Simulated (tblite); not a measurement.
**Run report: C$_{5}$H$_{6}$O$_{3}$, molecular dynamics (part 2 of 3)**

Continued. System: C$_{5}$H$_{6}$O$_{3}$. Method: GFN2-xTB Langevin dynamics, gas phase (tblite 0.8.0). 

Geometry of the input (Å):
```
C  2.9178  0.5804  -0.6310
C  2.0494  -0.1634  0.0340
O  0.7102  0.0410  -0.0737
C  -0.1198  -0.7309  0.6182
C  -1.4554  -0.6062  0.5807
C  -2.1600  0.3886  -0.2233
O  -1.6740  1.2196  -0.9485
O  -3.4976  0.2783  -0.0636
H  2.5841  1.3709  -1.2780
H  3.9730  0.4095  -0.5377
H  2.3511  -0.9706  0.6969
H  0.3366  -1.4991  1.2421
H  -2.0719  -1.2648  1.1673
H  -3.9441  0.9461  -0.6058
```

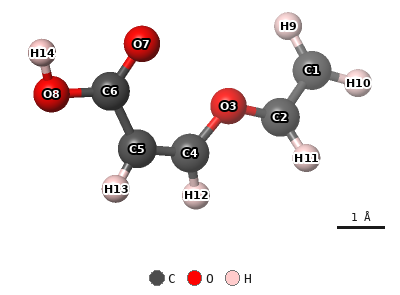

**Figure 1.** The geometry at step 21 of the log (ball-and-stick view, seen at a tilt; atoms are numbered from 1 in the order of the input).

### Trajectory as extended XYZ, continued
```
14
Properties=species:S:1:pos:R:3:forces:R:3 step=13 time_fs=325.0 energy=-704.33926 temperature=326.6
C     2.9298    0.3355   -0.7749   -1.5816  -0.4636   0.2979
C     2.0502   -0.4934   -0.2524   -0.5043   0.4236  -0.3979
O     0.7139   -0.2385   -0.2278   -0.4392  -1.1740   0.6243
C     0.0480   -1.2698    0.3354   -0.5691   0.4472   0.5828
C    -1.3048   -1.3281    0.3807    0.4442  -1.0591   0.5319
C    -2.1096   -0.2188    0.0264   -1.0928   1.6357  -1.2912
O    -1.7838    0.9053   -0.3528   -0.0084  -1.3555   0.6122
O    -3.4702   -0.4772    0.1063    1.6825   0.1147   0.1447
H     2.7770    1.2386   -1.2695   -0.9059   1.1701  -0.3006
H     3.8967    0.0626   -0.7883    3.0709  -1.0220   0.0984
H     2.2089   -1.4936    0.1400    1.0698   0.2473  -0.0035
H     0.6971   -1.9761    0.9046   -0.7588   0.0348  -0.7154
H    -1.9290   -2.1752    0.7215    1.0057   0.4608  -0.0007
H    -3.7160    0.4118   -0.1321   -1.4128   0.5399  -0.1828
14
Properties=species:S:1:pos:R:3:forces:R:3 step=14 time_fs=350.0 energy=-704.43207 temperature=482.7
C     3.0102    0.3091   -0.8676    2.2662   2.1503  -0.6283
C     2.1764   -0.5469   -0.3599   -2.1377  -1.2720   1.0827
O     0.7908   -0.3728   -0.3166   -0.1503  -0.0230   0.4440
C     0.0612   -1.2872    0.3672   -1.7372  -0.1589  -0.7718
C    -1.3242   -1.2958    0.5278    2.2906   1.1009  -0.3254
C    -2.2110   -0.1588    0.1341    0.0055  -2.7433   0.5235
O    -1.7662    0.8970   -0.1721   -0.8839   1.2697  -0.4103
O    -3.5326   -0.6191    0.1544    0.6868   2.0320  -0.4200
H     2.7683    1.3449   -1.2059   -0.3701  -1.2808   0.1298
H     4.1318    0.1978   -0.9053   -1.5117  -0.4226   0.2677
H     2.3507   -1.4940    0.1676    0.9638   0.1925  -0.5328
H     0.5994   -2.2238    0.6025   -0.1957   0.5066   0.2713
H    -1.7530   -2.0748    1.1061   -0.2206  -0.5187   0.0419
H    -4.1861    0.0925   -0.1146    0.9944  -0.8327   0.3276
14
Properties=species:S:1:pos:R:3:forces:R:3 step=15 time_fs=375.0 energy=-704.56477 temperature=545.4
C     2.9517    0.2977   -0.9583    0.2856  -0.7157   0.1743
C     2.1686   -0.6803   -0.4373    0.4164   2.3502  -0.8302
O     0.8153   -0.4404   -0.3463    0.6957   0.4186  -0.3780
C     0.1131   -1.3436    0.2845   -0.1321  -1.6011   0.8476
C    -1.1793   -1.2813    0.6433    0.2750   0.4621  -0.8723
C    -2.1471   -0.2256    0.2150    2.2621   0.3481   1.0671
O    -1.9153    0.9260   -0.0245    0.7392   0.6633  -0.5567
O    -3.3515   -0.6667    0.2610   -1.5658  -2.8974   0.5706
H     2.4663    1.2279   -1.3096    0.4115  -0.8716   0.2847
H     4.0818    0.2478   -1.0917   -1.9093  -0.1825   0.3523
H     2.4135   -1.6126    0.0229    0.7845  -0.3780  -0.0781
H     0.6714   -2.3078    0.5584   -0.5884   1.1818  -0.1861
H    -1.5378   -2.1643    1.1192   -0.6005  -0.1260   0.1726
H    -3.9906   -0.1205   -0.1452   -1.0741   1.3482  -0.5679
14
Properties=species:S:1:pos:R:3:forces:R:3 step=16 time_fs=400.0 energy=-704.19258 temperature=480.0
C     2.9672    0.3408   -1.0793   -4.8903  -4.1197   2.8062
C     2.1809   -0.6301   -0.4379    1.8336   2.5622  -1.8963
O     0.8336   -0.5372   -0.3693    0.9996   1.2745  -0.8316
C     0.1830   -1.4241    0.3283    1.4952  -0.0713   0.2421
C    -1.0721   -1.2687    0.6310   -3.6145  -2.5722   1.3800
C    -2.0328   -0.1895    0.3484    0.2159  -0.7715  -0.4617
O    -1.8235    0.9710    0.1675    0.3265   0.7877   0.1522
O    -3.2536   -0.7261    0.2766   -2.0642   0.7156   0.7029
H     2.5468    1.1442   -1.5395   -1.0748   1.7990  -0.8806
H     3.9424    0.1975   -1.0864    3.9593  -0.5155  -0.0917
H     2.5708   -1.5393    0.0045    0.3875   0.1501   0.0393
H     0.7838   -2.2172    0.7549   -0.0384  -0.5079  -0.1113
H    -1.5806   -2.2568    1.0519    0.8523   2.2491  -0.5552
H    -4.0227   -0.0563    0.3809    1.6122  -0.9801  -0.4942
14
Properties=species:S:1:pos:R:3:forces:R:3 step=17 time_fs=425.0 energy=-704.53215 temperature=647.7
C     2.9240    0.3442   -1.1758    0.9019   1.2661  -0.2578
C     2.3420   -0.5136   -0.3513   -0.2941  -0.9122  -0.0356
O     0.9499   -0.5092   -0.3788    0.2712   0.0081   0.6252
C     0.2747   -1.3492    0.4053   -1.3804  -0.0431   0.1224
C    -1.0627   -1.3725    0.6754    1.0464   1.4769  -0.3732
C    -1.9613   -0.2462    0.4238   -1.1254   1.7029   0.2255
O    -1.7252    0.9689    0.4239   -0.5914  -2.8810  -0.3376
O    -3.2775   -0.7498    0.3751    2.3411  -0.0612   0.0862
H     2.2925    1.1124   -1.6948    0.7026  -1.0584   0.5008
H     4.0337    0.4939   -1.2846   -1.4770  -0.4297   0.2578
H     2.8551   -1.3288    0.2735   -0.8087   1.2653  -0.9162
H     0.8335   -2.1531    0.8057    0.7473  -0.8799   0.3949
H    -1.5718   -2.0890    1.2912    0.4536  -0.4770  -0.1523
H    -3.8921   -0.0537    0.2299   -0.7871   1.0231  -0.1401
14
Properties=species:S:1:pos:R:3:forces:R:3 step=18 time_fs=450.0 energy=-704.16083 temperature=499.7
C     2.9350    0.3888   -1.1911    2.2477   3.4329  -4.4801
C     2.3457   -0.3785   -0.3886   -0.8365  -2.8013   3.4052
O     0.9935   -0.3855   -0.3048    0.4115   0.1273   0.3419
C     0.4525   -1.3232    0.4095   -3.8087  -1.8727   0.9605
C    -0.9248   -1.3975    0.7031    3.9863   2.2689  -1.7415
C    -1.8906   -0.3654    0.5686   -0.9826   2.3715  -0.2992
O    -1.6691    0.8379    0.5535    0.2463  -0.5378  -0.1424
O    -3.2109   -0.7368    0.5178    0.1709   0.9863  -0.1200
H     2.5022    1.0368   -2.0084    0.1560  -0.8337   1.3434
H     3.9989    0.3471   -1.2230    0.5437   0.2106  -0.0657
H     3.0131   -1.0032    0.3280   -1.6397   0.6660  -0.8763
H     1.0038   -2.2616    0.6442    0.0065   0.8566  -0.0827
H    -1.3259   -2.2091    1.1068   -1.0986  -3.4431   1.5448
H    -3.7095    0.1381    0.4161    0.5971  -1.4315   0.2121
14
Properties=species:S:1:pos:R:3:forces:R:3 step=19 time_fs=475.0 energy=-704.14655 temperature=531.0
C     3.0802    0.4121   -1.2280   -0.0503   0.9530  -0.6360
C     2.3644   -0.2258   -0.3833   -2.1359  -3.4531   3.2841
O     0.9561   -0.3141   -0.1708    1.5846  -0.1470  -0.8633
C     0.4149   -1.4085    0.3804   -0.1322  -0.6505   1.9865
C    -0.8771   -1.4467    0.8201    0.1037  -0.8443  -0.3920
C    -1.8006   -0.3019    0.6220    0.1245  -2.4689   0.1892
O    -1.5392    0.8554    0.5454   -0.3769   0.6237  -0.1056
O    -3.0417   -0.8797    0.5999    0.2623   1.1936   0.0681
H     2.6477    1.0065   -1.9303   -1.0472   1.6880  -1.8345
H     4.0932    0.5341   -1.0764    1.7381  -0.3066   0.0153
H     2.9315   -0.9423    0.2505   -0.6232   0.4227   0.2326
H     1.0709   -2.2478    0.7884   -0.4066   0.9699  -1.1377
H    -1.4261   -2.4095    1.1941    1.4929   1.8901  -0.6996
H    -3.6838   -0.1645    0.5743   -0.5338   0.1296  -0.1070
14
Properties=species:S:1:pos:R:3:forces:R:3 step=20 time_fs=500.0 energy=-704.30410 temperature=665.6
C     2.9429    0.4507   -1.1484   -0.7277   0.2085  -0.2962
C     2.3301   -0.2545   -0.1737    2.6946   1.1902  -2.0629
O     1.0130   -0.2571   -0.1399   -1.6699  -1.0548   1.1928
C     0.4700   -1.3555    0.4623    3.4336  -0.5585  -1.0404
C    -0.7551   -1.4636    0.8399   -4.3591  -1.2159   1.1782
C    -1.7874   -0.3392    0.6400    1.8786  -1.5592   0.3372
O    -1.5337    0.8162    0.4574   -0.1831   0.0913   0.0031
O    -2.9912   -0.8761    0.6701   -0.4647  -0.2222   0.0312
H     2.1902    1.0627   -1.7487    1.5945  -0.8391   0.4716
H     4.0402    0.4172   -1.4028   -1.6884   0.3086   0.6069
H     2.9112   -0.8216    0.5222   -0.0037  -0.5225   0.4119
H     1.1485   -2.2731    0.5514   -0.5749   1.3199  -0.0470
H    -1.1477   -2.5187    1.2167    0.6605   2.4922  -0.7338
H    -3.6377   -0.1953    0.4822   -0.5903   0.3616  -0.0528
14
Properties=species:S:1:pos:R:3:forces:R:3 step=21 time_fs=525.0 energy=-704.24049 temperature=555.9
C     2.9702    0.5516   -1.1557   -1.5164  -2.0877   2.2659
C     2.3714   -0.2866   -0.2084    3.7973   3.1681  -2.9832
O     1.0943   -0.2965   -0.0417   -3.1540  -0.4551   0.5078
C     0.4931   -1.3396    0.5721    1.9619   0.1500  -1.5251
C    -0.7808   -1.4583    0.8542   -1.2564   2.6290  -1.0831
C    -1.8201   -0.4496    0.5951    1.9324   2.5827   0.2198
O    -1.5497    0.7444    0.3946   -0.6303  -1.8493   0.0981
O    -3.0615   -0.8698    0.6688   -1.4241   0.9340  -0.1063
H     2.3017    1.0937   -1.8204    0.7260  -0.1419   0.1261
H     4.0563    0.5804   -1.1303   -0.6230   0.2841  -0.4318
H     3.0274   -0.7120    0.5021    0.3757  -0.9730   0.6832
H     1.0573   -2.2673    0.5592    0.5483   0.1218   0.6674
H    -1.0423   -2.2827    1.3494   -1.3273  -3.0732   1.4610
H    -3.6353   -0.0440    0.5531    0.5899  -1.2897   0.1003
14
Properties=species:S:1:pos:R:3:forces:R:3 step=22 time_fs=550.0 energy=-704.50331 temperature=487.1
C     2.9999    0.5801   -1.1365   -0.4170  -2.2498   2.3761
C     2.5034   -0.2723   -0.2241   -0.3176  -1.1504  -0.2330
O     1.1331   -0.4172    0.0522    0.5329   0.5904  -0.3912
C     0.5191   -1.4149    0.7229   -0.5666   1.5956  -0.4473
C    -0.8452   -1.4615    0.8382    1.2015  -0.1829  -0.0605
C    -1.8119   -0.4108    0.5148    1.5020   0.2379  -0.5431
O    -1.5281    0.7398    0.2178   -0.8513  -1.0954   0.3018
O    -3.0549   -0.9194    0.5943    0.5877   0.0127   0.0262
H     2.3347    1.1929   -1.5746   -1.8693   2.1038  -1.4271
H     4.0153    0.6793   -1.3624    0.9853  -0.1564  -0.0390
H     3.1369   -1.0687    0.1840   -0.1893   0.3331   0.3000
H     1.1472   -2.0692    1.2792    0.4023  -0.8936  -0.0520
H    -1.2890   -2.3947    1.1500    0.0817   0.1378   0.4013
H    -3.6201   -0.2428    0.2553   -1.0825   0.7171  -0.2119
14
Properties=species:S:1:pos:R:3:forces:R:3 step=23 time_fs=575.0 energy=-704.21375 temperature=282.3
C     2.8569    0.4948   -0.9709    3.1424   4.4566  -4.7557
C     2.4867   -0.4166   -0.1943   -1.0956  -2.9323   3.2106
O     1.1629   -0.3677    0.0715    0.3048  -0.1930   0.1914
C     0.6755   -1.3126    0.8253   -4.0037  -0.0258  -0.3245
C    -0.7078   -1.3985    0.8543    0.1739  -0.9151   1.6670
C    -1.7225   -0.3719    0.4384   -0.0329  -2.3082   0.7199
O    -1.6017    0.7710    0.1607    0.9169   1.6881  -0.4860
O    -2.9774   -0.8946    0.5221   -0.8597   1.2076   0.1536
H     2.1557    1.2112   -1.5112    0.9364  -1.1479   1.0829
H     3.9247    0.5832   -1.2790   -0.9907   0.0406   0.2415
H     3.0979   -1.1826    0.3702   -0.6044   0.8761  -0.7505
H     1.3467   -2.0176    1.2675    0.0812  -0.4397   0.2803
H    -1.1962   -2.2174    1.4984    0.8731   1.2308  -1.1593
H    -3.6332   -0.1089    0.4574    1.1583  -1.5378  -0.0710
14
Properties=species:S:1:pos:R:3:forces:R:3 step=24 time_fs=600.0 energy=-704.78049 temperature=435.9
C     2.9560    0.5578   -1.0621   -0.6061   0.3060   0.7669
C     2.4889   -0.3054   -0.1470    0.8950  -0.5092  -0.8496
O     1.1819   -0.3020    0.1635   -1.1490   0.5040   0.2943
C     0.5013   -1.2320    0.8358    1.5056  -1.1669  -0.1428
C    -0.8230   -1.2651    1.0484    1.3052  -0.6443   0.2197
C    -1.7282   -0.3296    0.5054   -0.7857   1.8208  -0.0895
O    -1.5184    0.8196    0.1725   -0.2683  -0.6705  -0.1699
O    -2.9537   -0.8974    0.4719    0.4576  -0.6373   0.2453
H     2.3192    1.3892   -1.4098    0.4943  -0.7906   0.1173
H     3.9951    0.5463   -1.3363   -0.1067   0.0568  -0.0090
H     3.1461   -1.1222    0.2330   -0.6909   0.4853  -0.0630
H     1.0993   -2.1354    1.1093   -0.2525   0.6519   0.1495
H    -1.2946   -2.0887    1.5441    0.1774  -0.3008   0.0963
H    -3.5491   -0.3610   -0.0186   -0.9760   0.8948  -0.5656
14
Properties=species:S:1:pos:R:3:forces:R:3 step=25 time_fs=625.0 energy=-704.43710 temperature=272.2
C     3.0428    0.6417   -1.0772   -2.1245  -2.5796   2.7057
C     2.4308   -0.2136   -0.1705    0.9057   2.2614  -1.7595
O     1.1219   -0.1729    0.2339    0.0361  -0.4049  -0.7802
C     0.5221   -1.2566    0.7811    1.8589   0.5797   0.6846
C    -0.7680   -1.2435    1.1480    0.5229   0.8316  -0.9434
C    -1.7203   -0.2728    0.6418   -0.1424   1.6706  -2.3241
O    -1.4231    0.8425    0.2125   -0.6430  -1.3432   1.0195
O    -2.9711   -0.7891    0.3590    0.0477   1.5752   0.1900
H     2.4326    1.2892   -1.6255   -0.3252   0.8704  -0.5824
H     4.0936    0.5779   -1.1825    0.3664   0.0254  -0.2449
H     3.0797   -0.8786    0.3322    0.3293  -0.9072   0.6811
H     1.2736   -2.0525    1.0931   -1.1843   0.6200  -0.3660
H    -1.1953   -2.0579    1.5951   -0.7503  -1.8864   1.0098
H    -3.5395   -0.0484   -0.0532    1.1027  -1.3131   0.7097
14
Properties=species:S:1:pos:R:3:forces:R:3 step=26 time_fs=650.0 energy=-704.54360 temperature=381.6
C     3.0157    0.5014   -1.0098    0.5679  -0.0237  -0.1019
C     2.4058   -0.2302   -0.1120   -0.7899   1.1572  -0.8447
O     1.0720   -0.0939    0.0897    0.2018  -0.4311   0.7052
C     0.5996   -1.0715    0.8843    1.8366   0.4471  -0.0536
C    -0.6782   -1.2442    1.0974   -1.7332  -0.5040   0.2129
C    -1.5730   -0.2055    0.5042   -1.2163  -3.1429   1.2008
O    -1.3454    0.9221    0.2876    0.6964   2.2443  -0.5527
O    -2.8197   -0.7317    0.3545    1.1931  -1.2666   0.5003
H     2.5276    1.3229   -1.4492   -0.3795   0.4440  -0.6970
H     4.0020    0.2359   -1.2914    0.6501   0.3036  -0.0223
H     2.9017   -0.9335    0.4756    0.7437  -1.2560   0.6305
H     1.4336   -1.6302    1.3177   -0.6440  -0.5465   0.1731
H    -1.0618   -2.1488    1.6241    0.1713   1.2299  -0.5227
H    -3.4139   -0.0578    0.1149   -1.2980   1.3447  -0.6280
14
Properties=species:S:1:pos:R:3:forces:R:3 step=27 time_fs=675.0 energy=-704.57214 temperature=346.6
C     3.1414    0.4819   -1.0665    1.2416   1.1220  -0.2045
C     2.5131   -0.2584   -0.1853   -0.3886  -1.0156   1.4274
O     1.1826   -0.1381    0.1083   -0.1819  -0.0600  -0.0248
C     0.5761   -0.9978    0.9585   -0.2109   0.3982  -1.7015
C    -0.7579   -1.1424    0.9957    0.6929  -0.9016   1.6524
C    -1.6285   -0.1079    0.5165    0.0872  -0.2657  -0.5036
O    -1.2819    1.0234    0.3468   -0.7614   0.8012  -0.3168
O    -2.8034   -0.6871    0.2753   -1.8185   0.6289  -0.6305
H     2.7022    1.2436   -1.6900   -0.4090  -0.1557   0.2220
H     4.2347    0.5717   -1.0436   -0.5769  -0.6903  -0.2597
H     3.0241   -1.0588    0.4091   -0.2199   0.7556  -0.4040
H     1.2054   -1.7228    1.3762    0.9063  -0.9973   0.7382
H    -1.2345   -1.9412    1.5966    0.5611   0.5823  -0.4808
H    -3.5441   -0.1430   -0.1185    1.0780  -0.2021   0.4862
14
Properties=species:S:1:pos:R:3:forces:R:3 step=28 time_fs=700.0 energy=-704.28812 temperature=255.2
C     3.1558    0.4325   -1.0532   -1.0218  -0.5771   0.2769
C     2.6173   -0.3093   -0.0714    0.6038  -0.6109  -0.8483
O     1.2696   -0.2266    0.1069    0.5934   0.4555  -0.0683
C     0.6958   -1.1623    0.8275   -2.3072   1.6613   0.1387
C    -0.6288   -1.0891    1.1066   -0.0800   0.7156  -1.8132
C    -1.6067   -0.1544    0.4839    0.2229   2.6075  -0.1951
O    -1.4300    1.0407    0.2808    1.7621  -0.0796   0.4199
O    -2.8487   -0.4859    0.1366   -0.6148  -2.9012   0.4622
H     2.4297    1.0976   -1.5277    0.4875  -0.1396   0.0912
H     4.1025    0.3059   -1.5457    0.1031   0.1517   0.6375
H     3.0494   -1.1432    0.5420    0.2053   0.9665  -0.7069
H     1.2730   -1.9075    1.2815    0.8782  -1.0034   0.5115
H    -1.0308   -1.9174    1.5630   -1.0026  -1.4918   1.0681
H    -3.3159    0.2786   -0.2219    0.1700   0.2455   0.0259
```

Time and hardware: the tblite run behind this (14 atoms in its input) took 9.8 s on one thread of Intel Xeon Platinum 8488C, with a peak memory of 0.18 GiB. The host was shared with other jobs.
